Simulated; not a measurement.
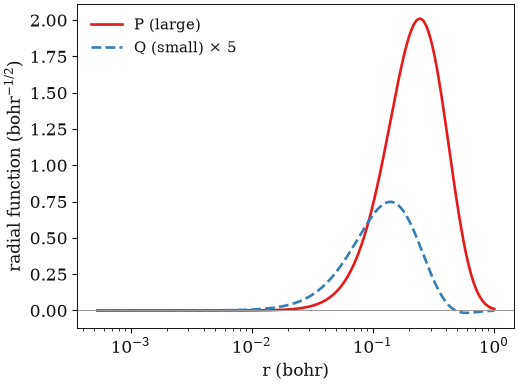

Am⁴⁶⁺ (Z = 95, 49 electrons) in the configuration [Kr] 4d10 4f3 (4f5/2: 3). Computed with the in-house radial solver: Dirac Kohn-Sham, LDA (Slater exchange, Perdew-Wang correlation), spin-unpolarised, spherical densities, point nucleus.

The plot shows the large and small radial components of the 4f5/2 spinor.

Describe it and give its main numbers.

Answer. The spinor has κ = 3: the large component has l = 3 and 0 radial nodes, the small one has l = 2. The small component carries 0.34 % of the norm; ⟨r⟩ = 0.285 bohr and the eigenvalue is −2295 eV.

Timing: the run behind this took 0.16 s of wall time on one thread (processor not recorded).
